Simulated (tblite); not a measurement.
**Geometry relaxation of Si2P2H7Cl**

Si2P2H7Cl, SMILES P[SiH2]P[SiH2]Cl, computed with GFN2-xTB geometry optimisation, gas phase (tblite 0.8.0).

It belongs to a series of runs on one base structure; here: H on Si replaced by PH2.

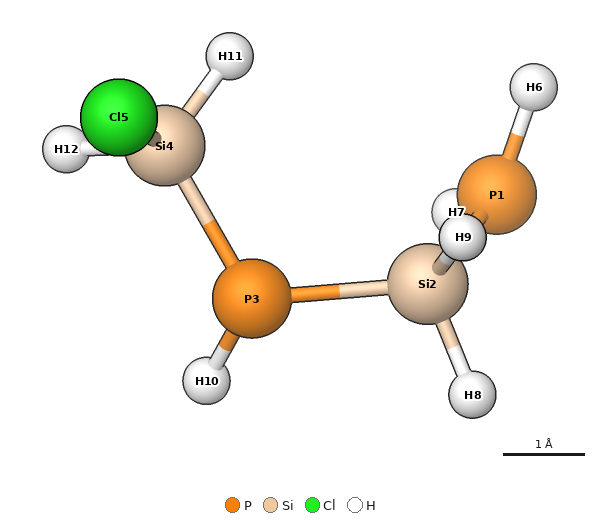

**Figure 1.** The starting structure (ball-and-stick view, seen at a tilt; atoms are numbered from 1 in the order of the input).

**Input**
```
{"job": {"kind": "relax", "xc": "GFN2-xTB", "basis": "xTB"}, "charge": 0, "multiplicity": 1}
P     -2.291000     0.939700    -0.274500
Si    -1.209900    -0.886500    -0.551900
P      0.616400    -1.146700     0.612600
Si     2.131900     0.392300     0.311500
Cl     3.548300    -0.374500    -1.011600
H     -2.167800     1.941300    -1.290800
H     -2.469900     1.425800     1.055300
H     -2.107500    -2.011700    -0.220000
H     -0.870600    -1.053300    -1.972700
H      0.438200    -1.588500     1.971900
H      1.573300     1.614500    -0.230900
H      2.809700     0.746900     1.575100
```

The first line tells a small driver script what to run in tblite; the rest is the geometry in Å.

Run as:
```bash
OMP_NUM_THREADS=1 python <driver script> task.json out
```

**What the program printed**
```
step      E/eV     max force
  0    -451.64958    2.388
  1    -451.88153    1.782
  2    -452.24584    2.337
  3    -452.55716    2.335
  4    -452.83363    2.123
  5    -452.94768    1.096
  6    -453.01633    0.507
  7    -453.04036    0.531
  8    -453.06493    0.471
  9    -453.08930    0.469
 10    -453.11267    0.418
 11    -453.12692    0.271
 12    -453.13813    0.308
 13    -453.15553    0.419
 14    -453.17204    0.370
 15    -453.18363    0.339
 16    -453.19159    0.245
 17    -453.19828    0.198
 18    -453.20438    0.248
 19    -453.21101    0.244
 20    -453.21787    0.238
 21    -453.22481    0.254
 22    -453.23185    0.240
 23    -453.23758    0.195
 24    -453.24151    0.163
 25    -453.24535    0.235
 26    -453.25066    0.267
 27    -453.25720    0.312
 28    -453.26322    0.235
 29    -453.26727    0.139
 30    -453.26971    0.152
 31    -453.27214    0.149
 32    -453.27596    0.209
 33    -453.28061    0.243
 34    -453.28493    0.207
 35    -453.28828    0.160
 36    -453.29069    0.151
 37    -453.29249    0.190
 38    -453.29412    0.162
 39    -453.29565    0.129
 40    -453.29753    0.153
 41    -453.29925    0.167
 42    -453.30158    0.153
 43    -453.30321    0.096
 44    -453.30401    0.059
 45    -453.30441    0.054
 46    -453.30487    0.065
 47    -453.30567    0.095
 48    -453.30705    0.135
 49    -453.30892    0.135
 50    -453.31055    0.097
 51    -453.31157    0.069
 52    -453.31233    0.064
 53    -453.31329    0.114
 54    -453.31483    0.159
 55    -453.31664    0.148
 56    -453.31789    0.072
 57    -453.31839    0.052
 58    -453.31862    0.049
 59    -453.31896    0.064
 60    -453.31956    0.085
 61    -453.32035    0.080
 62    -453.32094    0.057
 63    -453.32119    0.027
 64    -453.32128    0.022
 65    -453.32136    0.025
 66    -453.32152    0.048
 67    -453.32176    0.062
 68    -453.32199    0.051
 69    -453.32213    0.022
 70    -453.32220    0.021
 71    -453.32227    0.027
 72    -453.32242    0.052
 73    -453.32272    0.082
 74    -453.32324    0.100
 75    -453.32383    0.084
 76    -453.32426    0.046
 77    -453.32452    0.047
 78    -453.32478    0.057
 79    -453.32539    0.086
 80    -453.32681    0.129
 81    -453.32912    0.155
 82    -453.33028    0.210
 83    -453.33222    0.125
 84    -453.33292    0.062
 85    -453.33338    0.047
 86    -453.33361    0.048
 87    -453.33410    0.049
 88    -453.33479    0.052
 89    -453.33564    0.061
 90    -453.33618    0.071
 91    -453.33618    0.072
 92    -453.33667    0.039
 93    -453.33680    0.035
 94    -453.33717    0.035
 95    -453.33742    0.035
 96    -453.33768    0.030
 97    -453.33776    0.018
 98    -453.33779    0.011
 99    -453.33780    0.010
```

**Trajectory as extended XYZ (Å, eV, eV/Å), 9 of the 100 frames kept, from step=0 to step=99**
```
12
Properties=species:S:1:pos:R:3:forces:R:3 step=0 energy=-451.64958
P    -2.2910    0.9397   -0.2745   -2.0760   1.1610  -0.2130
Si   -1.2099   -0.8865   -0.5519    0.0480  -0.7910  -0.2510
P     0.6164   -1.1467    0.6126    0.6200  -1.7240   0.9370
Si    2.1319    0.3923    0.3115    1.0220   0.0960   0.1860
Cl    3.5483   -0.3745   -1.0116   -0.7130   0.3820   0.5900
H    -2.1678    1.9413   -1.2908    0.3460  -0.5230   1.3600
H    -2.4699    1.4258    1.0553    0.7320   0.0930  -1.2540
H    -2.1075   -2.0117   -0.2200    0.1210   0.2150   0.1340
H    -0.8706   -1.0533   -1.9727    0.0830   0.2350   0.1570
H     0.4382   -1.5885    1.9719    0.0130   0.9070  -1.1320
H     1.5733    1.6145   -0.2309   -0.0900   0.1540  -0.2680
H     2.8097    0.7469    1.5751   -0.1060  -0.2060  -0.2470
12
Properties=species:S:1:pos:R:3:forces:R:3 step=12 energy=-453.13813
P    -2.6641    0.8685   -0.3351   -0.0770   0.0670   0.0460
Si   -1.2182   -0.8483   -0.4987   -0.0190  -0.0430  -0.0480
P     0.7118   -1.3999    0.4968    0.2290   0.0890   0.0160
Si    2.1191    0.3439    0.3435   -0.1980   0.0600  -0.0150
Cl    3.4863   -0.2976   -0.9585    0.2380  -0.0500  -0.1890
H    -1.9842    1.8296   -1.0483    0.1540  -0.0060  -0.1690
H    -2.2473    1.4320    0.8479    0.0640  -0.0400   0.2370
H    -2.0741   -1.9789   -0.1581   -0.1080  -0.1700   0.0840
H    -0.8426   -0.9596   -1.9020    0.0120   0.0600  -0.2270
H     0.3810   -1.2580    1.8204   -0.1300   0.1580   0.1470
H     1.5466    1.5679   -0.2258   -0.0910  -0.0200   0.0450
H     2.7869    0.6998    1.5920   -0.0740  -0.1040   0.0730
12
Properties=species:S:1:pos:R:3:forces:R:3 step=25 energy=-453.24535
P    -2.5663    0.8555   -0.2767    0.0370   0.1420   0.0530
Si   -1.2318   -0.9397   -0.5538   -0.0510   0.0150  -0.0040
P     0.6746   -1.3577    0.5645   -0.1140  -0.2050   0.0030
Si    2.0792    0.3422    0.2856    0.0490   0.0740  -0.0290
Cl    3.5309   -0.1928   -0.9930   -0.0710  -0.0110  -0.0330
H    -1.7919    1.7365   -1.0104    0.0100  -0.0110  -0.0340
H    -2.0670    1.3531    0.9147    0.0370  -0.1020   0.0370
H    -2.0844   -2.0702   -0.1580    0.0440   0.0130  -0.0960
H    -0.9185   -0.9178   -1.9879    0.0230  -0.1230   0.0420
H     0.2377   -0.9307    1.8022   -0.0370   0.0340  -0.0140
H     1.4567    1.5683   -0.2061   -0.0040   0.0810  -0.0240
H     2.6820    0.5526    1.5930    0.0760   0.0930   0.0990
12
Properties=species:S:1:pos:R:3:forces:R:3 step=37 energy=-453.29249
P    -2.4604    0.8851   -0.2155   -0.0150   0.0400  -0.0280
Si   -1.2620   -0.9811   -0.6048    0.1400  -0.1270  -0.0180
P     0.6027   -1.3221    0.6257   -0.0150  -0.0590  -0.0570
Si    2.0310    0.3726    0.3007   -0.1310   0.0400   0.0240
Cl    3.4032   -0.1705   -1.0577   -0.0210  -0.0430  -0.0120
H    -1.6383    1.7296   -0.9420    0.0110  -0.0030  -0.0190
H    -1.8378    1.2273    0.9734    0.0120  -0.0220   0.0320
H    -2.1203   -2.1289   -0.2770    0.0110   0.0780   0.0260
H    -0.9015   -1.0620   -2.0247    0.0150   0.0590   0.0370
H     0.0851   -0.7806    1.7848   -0.0090   0.0180   0.0400
H     1.4214    1.6153   -0.1783   -0.0220   0.0260   0.0010
H     2.6781    0.6146    1.5894    0.0250  -0.0070  -0.0260
12
Properties=species:S:1:pos:R:3:forces:R:3 step=50 energy=-453.31055
P    -2.3799    0.8928   -0.2241   -0.0210  -0.0690  -0.0340
Si   -1.2037   -0.9909   -0.6155   -0.0230  -0.0280   0.0070
P     0.5972   -1.3360    0.6921   -0.0610   0.0020   0.0190
Si    1.9518    0.4009    0.3020   -0.0130  -0.0800   0.0310
Cl    3.2314   -0.2115   -1.1216   -0.0150   0.0360  -0.0060
H    -1.5293    1.7284   -0.9219    0.0500   0.0510  -0.0160
H    -1.7531    1.1608    0.9789    0.0010   0.0750   0.0610
H    -2.1116   -2.0963   -0.3043   -0.0270  -0.0490   0.0120
H    -0.8143   -1.0544   -2.0235    0.0470   0.0230  -0.0280
H     0.0153   -0.7902    1.8250    0.0600   0.0060  -0.0300
H     1.3224    1.6395   -0.1584   -0.0270   0.0160  -0.0110
H     2.6750    0.6562    1.5451    0.0290   0.0170  -0.0050
12
Properties=species:S:1:pos:R:3:forces:R:3 step=62 energy=-453.32094
P    -2.3242    0.9124   -0.2546   -0.0160  -0.0400   0.0010
Si   -1.1787   -1.0045   -0.5977   -0.0080   0.0270   0.0090
P     0.5887   -1.3708    0.7506   -0.0530  -0.0090   0.0200
Si    1.9003    0.3807    0.3047    0.0070   0.0320  -0.0340
Cl    3.1059   -0.1889   -1.1990   -0.0060   0.0210   0.0030
H    -1.4230    1.7309   -0.9124    0.0210   0.0040  -0.0170
H    -1.7613    1.1984    0.9793   -0.0050  -0.0040   0.0080
H    -2.1074   -2.1115   -0.3533   -0.0060   0.0090   0.0080
H    -0.7105   -1.0290   -1.9840    0.0100  -0.0120  -0.0310
H     0.0137   -0.7954    1.8694    0.0190  -0.0010   0.0070
H     1.2078    1.6013   -0.1254    0.0130  -0.0180   0.0160
H     2.6900    0.6757    1.4965    0.0240  -0.0100   0.0100
12
Properties=species:S:1:pos:R:3:forces:R:3 step=74 energy=-453.32324
P    -2.3237    0.9101   -0.2843    0.0080   0.0290   0.0120
Si   -1.1781   -1.0076   -0.5958    0.0420   0.0150   0.0050
P     0.5839   -1.3690    0.7680   -0.0490  -0.0130  -0.0050
Si    1.9012    0.3767    0.3138    0.0040   0.0660  -0.0750
Cl    3.0743   -0.1520   -1.2316   -0.0200  -0.0020   0.0060
H    -1.4044    1.7304   -0.9186   -0.0030  -0.0220   0.0050
H    -1.7903    1.1902    0.9653   -0.0180   0.0020  -0.0150
H    -2.1265   -2.0976   -0.3536    0.0110  -0.0200   0.0160
H    -0.6902   -1.0495   -1.9763   -0.0030  -0.0120  -0.0070
H     0.0231   -0.7814    1.8879   -0.0080  -0.0040  -0.0090
H     1.1995    1.6053   -0.0842    0.0310  -0.0370   0.0440
H     2.7324    0.6438    1.4834    0.0050  -0.0040   0.0210
12
Properties=species:S:1:pos:R:3:forces:R:3 step=87 energy=-453.33410
P    -2.2967    0.9105   -0.4704   -0.0070   0.0150  -0.0210
Si   -1.1444   -1.0247   -0.5945   -0.0120  -0.0010   0.0000
P     0.5729   -1.3333    0.8299    0.0000   0.0180   0.0000
Si    1.9166    0.3853    0.3544   -0.0130   0.0460  -0.0120
Cl    2.7721    0.0185   -1.4295   -0.0140   0.0060   0.0230
H    -1.2824    1.7368   -0.9271    0.0230  -0.0350   0.0030
H    -1.9882    1.1710    0.8559    0.0060  -0.0020  -0.0020
H    -2.1111   -2.0764   -0.2684   -0.0110  -0.0290  -0.0030
H    -0.6231   -1.2083   -1.9510   -0.0230   0.0300   0.0070
H    -0.0088   -0.6986    1.9118   -0.0070  -0.0180   0.0050
H     1.2563    1.6943    0.2672    0.0230  -0.0420  -0.0030
H     2.9381    0.4242    1.3957    0.0370   0.0120   0.0040
12
Properties=species:S:1:pos:R:3:forces:R:3 step=99 energy=-453.33780
P    -2.2738    0.9155   -0.5299    0.0050  -0.0010  -0.0050
Si   -1.1479   -1.0377   -0.5864   -0.0050  -0.0020  -0.0010
P     0.5646   -1.3168    0.8535    0.0040  -0.0030  -0.0010
Si    1.9167    0.3965    0.3751    0.0010   0.0030  -0.0050
Cl    2.6554    0.0784   -1.4701   -0.0040   0.0060   0.0010
H    -1.2002    1.6987   -0.9238    0.0000  -0.0050   0.0030
H    -2.0404    1.1720    0.8125    0.0030   0.0010   0.0000
H    -2.1083   -2.0958   -0.2577   -0.0020   0.0070   0.0010
H    -0.6241   -1.2207   -1.9415   -0.0010  -0.0030   0.0030
H    -0.0329   -0.6877    1.9299    0.0040  -0.0020   0.0000
H     1.2784    1.7161    0.3729    0.0040  -0.0010   0.0000
H     3.0135    0.3807    1.3395   -0.0090   0.0000   0.0040
```

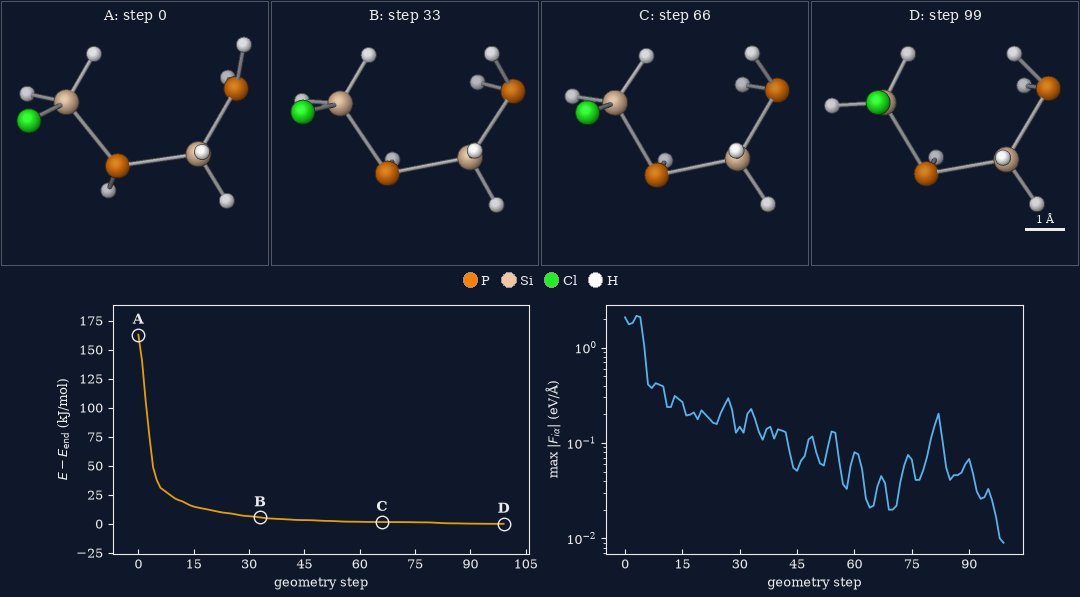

**Figure 2.** Frames of the relaxation (ball-and-stick view, seen on its broad side) above the curves, on which the letters mark them (steps are counted from 0).

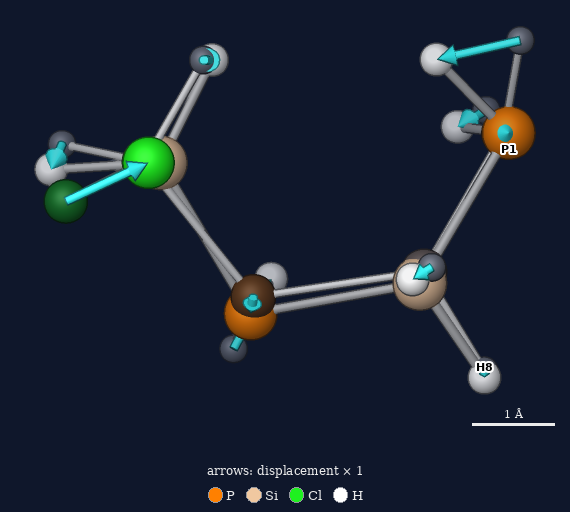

**Figure 3.** Start (faint) and end (solid) with the displacements as teal arrows, at true length (ball-and-stick view, seen on its broad side). The two geometries are laid on each other by the best rigid fit. The atom that moves furthest after the best rigid fit is Cl5 (1.13 Å). By element the largest moves are Cl 1.13 Å, H 1.06 Å, P 0.29 Å, Si 0.22 Å. Distances before and after: P1–Si2 2.140 → 2.255 Å, Si2–P3 2.182 → 2.255 Å, Si4–Cl5 2.084 → 2.013 Å, P3–H10 1.440 → 1.383 Å. Among the angles that change: H6–P1–H7 115.7° → 92.3°, Si2–P1–H7 118.3° → 95.8°, Si2–P1–H6 117.5° → 95.5°. Over 99 geometry steps the energy falls by 162.9 kJ/mol. The largest force component goes from 2.1 to 0.009 eV/Å. (Atoms are counted from 1 in the order of the input.)

**Results in brief**

```tsv
quantity	value
outcome	converged
total energy	−453.3378 eV
hardware	1 CPU thread, shared host
wall time	1.4 s
peak memory	0.18 GiB
```

Hardware: one thread of Arm Neoverse N1. The machine was shared with other jobs.
